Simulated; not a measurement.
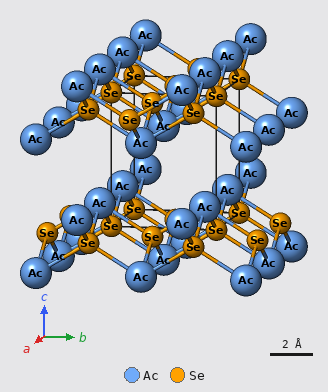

Crystalline AcSe (built on the PbO type) (coarse preliminary run), before the relaxation. A ball-and-stick model of the cell of the calculation, repeated 2 × 1 × 1 with one cell outlined, seen slightly off an axis.

Method: DFT PBEsol, scalar-relativistic, plane waves, PAW.

Input
```yaml
crystal:
  lattice:
    - [5.2432402081, 0.0, 0.0]
    - [0.0, 5.2432402081, 0.0]
    - [0.0, 0.0, 6.606919103]
  atoms:
    - { symbol: Ac, position: [0.5, 0.0, 0.2368] }
    - { symbol: Ac, position: [0.0, 0.5, 0.7632] }
    - { symbol: Se, position: [0.0, 0.0, 0.0] }
    - { symbol: Se, position: [0.5, 0.5, 0.0] }
basis:
  ecutwfc: 600
  ecutrho_ratio: 5
kpoints:
  mp_grid: { grid: [4, 4, 4] }
hamiltonian:
  xc: pbesol
scf:
  occupations: { method: gaussian, width: 0.05 }
output:
  forces: true
  stress: true
  eigenvalues: true
relax:
  f_tol: 0.04
  max_steps: 40
  cell: { stress_tol: 0.4, fix: [volume] }
```

Question: Predict the outcome.

Answer: After 1 accepted move (3 points after the start) the energy has fallen by 12.2 meV per atom. Largest force component: 0.55 eV/Å at the start, 0.019 eV/Å at the end. The pressure goes from −1.57 to −0.39 GPa. The line search rejected the trial step at point 1 of the run, counted from 0. At 1 point the geometry stayed and the basis and grid were re-selected for the new cell (energy shift of less than 0.05 meV per atom at most each time). The largest moves relative to the cell, 0.086 Å, are those of Ac1 and Ac2. Ac2 goes along +c. Se stays in place. The drawn cell changes at constant volume: a = b 5.243 → 5.259 Å (+0.3 %), c 6.607 → 6.566 Å (−0.6 %). Near-neighbour distances that change, for instance: Ac1–Se3 3.053 → 3.012 Å. Bond angles that change, for instance: Se3–Ac1–Se3 118.3° → 121.6°, Ac1–Se3–Ac1 118.3° → 121.6°. The space group stays P4/nmm (No. 129). The run took roughly 110 core-seconds on a shared host.

Final geometry:

```
CELL_PARAMETERS angstrom
5.25949 0.00000 0.00000
0.00000 5.25949 0.00000
0.00000 0.00000 6.56615
ATOMIC_POSITIONS crystal
Ac 0.50000 0.00000 0.22366
Ac 0.00000 0.50000 0.77634
Se 0.00000 0.00000 0.00000
Se 0.50000 0.50000 0.00000
```

The end point in the same view:

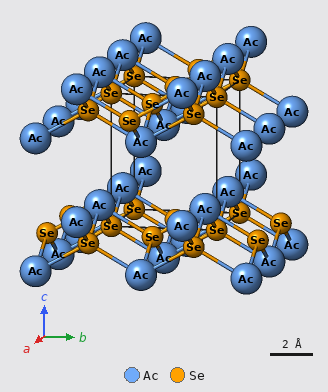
